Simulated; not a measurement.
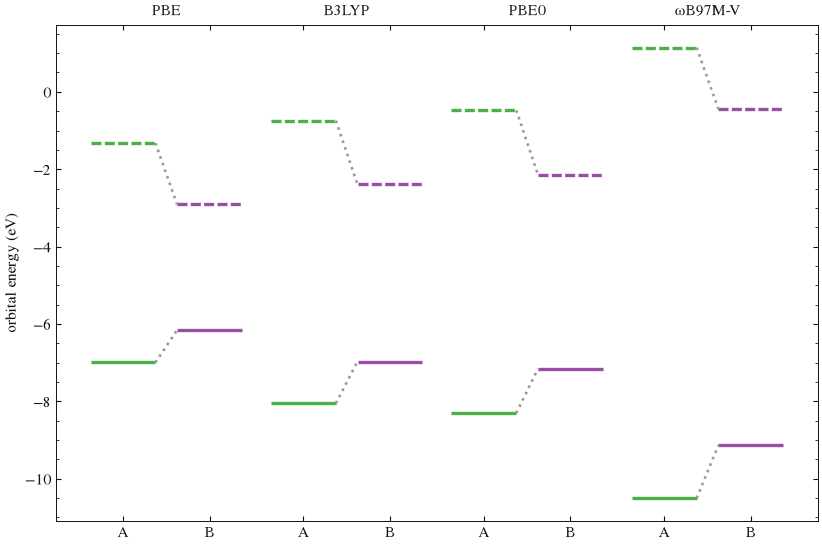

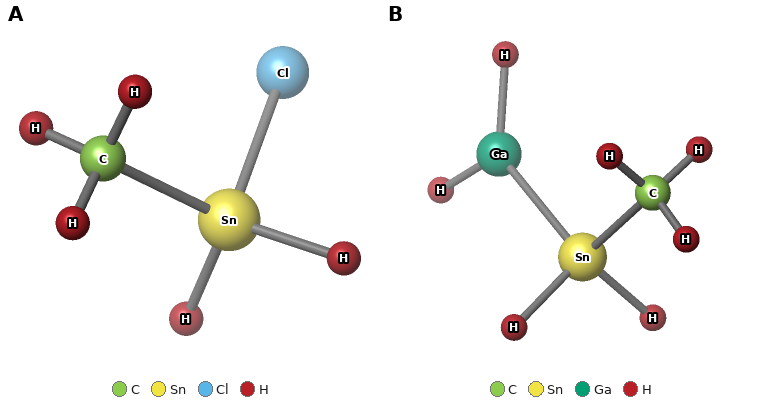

One change: A, CH₅ClSn (SMILES [CH3][SnH2][Cl]), becomes B, CH₇GaSn (SMILES [CH3][SnH2][GaH2]). Cl on Sn is replaced by GaH₂. HOMO (solid) and LUMO (dashed) computed in def2-TZVPP at PBE0-D4/def2-TZVP geometries, both minima by their frequencies, gas phase. Empty levels above zero depend strongly on the basis.

**What does the change do to HOMO and LUMO?**

PBE: the HOMO rises by 0.84 eV, the LUMO falls by 1.59 eV, and the separation goes from 5.67 to 3.25 eV. B3LYP: the HOMO rises by 1.08 eV, the LUMO falls by 1.65 eV, and the separation goes from 7.31 to 4.58 eV. PBE0: the HOMO rises by 1.15 eV, the LUMO falls by 1.66 eV, and the separation goes from 7.83 to 5.02 eV. ωB97M-V: the HOMO rises by 1.36 eV, the LUMO falls by 1.59 eV, and the separation goes from 11.65 to 8.69 eV.

**Do the functionals agree on the effect?**

They agree on the direction for both levels; the HOMO shift lies between 0.84 and 1.36 eV and the LUMO shift between −1.66 and −1.59 eV, while the separations themselves differ by up to 6.0 eV between functionals.

Note: core potentials past krypton; spin-orbit coupling is left out, and with Sn it can shift these values.
